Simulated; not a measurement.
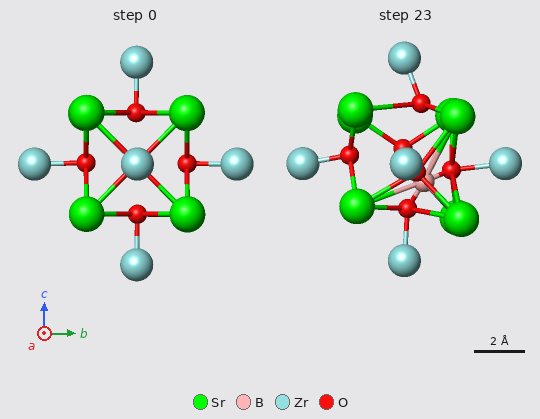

The structure of a defect cell of composition Sr7BZr7O24 before (left) and after (right) a relaxation, at one scale.

Style: ball-and-stick. Shown: the atoms within 4.2 Å of the atom that moves most (axes of the cell of the calculation (origin shifted)), along the a axis.

Method: DFT, PBEsol, PAW, plane waves. Set-up: plane-wave cutoff 420 eV; k-point mesh 1 × 1 × 1; mesh shifted by (0.25, 0.25, 0.25); collinear spin; atoms relaxed in a fixed cell; force threshold 0.03 eV/Å; at most 80 steps.

Question: What changed between the two?

Answer: The atom that moves furthest is the B atom (1.12 Å along [2 3 −3]). Largest moves by element: B 1.12 Å, O 0.77 Å, Sr 0.45 Å, Zr 0.19 Å. The cell stays as it was. Some distances before and after: B–O 2.075 → 3.280 Å, B–O 2.076 → 3.219 Å, B–O 2.075 → 3.193 Å, B–Sr 3.603 → 4.583 Å. New bonds form: B–O (2.03 → 1.39 Å), B–O (2.05 → 1.39 Å), B–O (2.07 → 1.40 Å). Among the angles between lasting bonds that change: Sr–O–Zr 89.8° → 121.8°, Sr–O–Sr 179.4° → 150.5°, Sr–O–Sr 179.8° → 155.9°. After 23 geometry steps the energy has fallen by 8.265 eV per cell of the calculation. The largest force component goes from 2.8 to 0.016 eV/Å.

Limits of the set-up: the periodic images lie only 8.3 Å apart, so the values are limited by the cell's size.

Cost: the PBEsol relaxation behind this (39 atoms in its input) needed 47 s of wall time on one NVIDIA GB300 GPU, with 8 threads of Arm Neoverse V2. Command: `dft run in.yaml --threads 8 --pin off --max-ram 118750MiB --runs-dir r --events-out ev --progress --plain --backend cuda --devices 0,`. The host was shared, and the program was a development build.
